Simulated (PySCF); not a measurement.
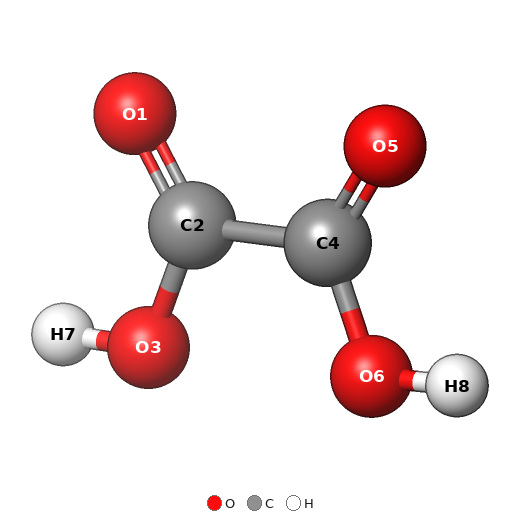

Geometry: an end point of a reaction path computed with GFN2-xTB. Electric field gradients from the ground-state density, B3LYP/pcJ-1 (PySCF 2.14.0), non-relativistic apart from any core potentials.

Give the largest field-gradient component, the quadrupole coupling constant and the asymmetry for 17O at O1 (Q = −25.6 mb), 17O at O3 (Q = −25.6 mb), 2H at H7 (Q = 2.86 mb).

| atom | V_zz (a.u.) | e²qQ/h (MHz) | η |
| --- | --- | --- | --- |
| O1 | −1.665 | 10.02 | 0.30 |
| O3 | 1.638 | −9.85 | 0.34 |
| H7 | 0.413 | 0.277 | 0.09 |

The B3LYP/pcJ-1 indirect spin-spin coupling run behind this (8 atoms in its input) needed 21 s on one thread of Intel Xeon Platinum 8488C, with a peak memory of 0.74 GiB. The host was shared with other jobs, which can slow a run.
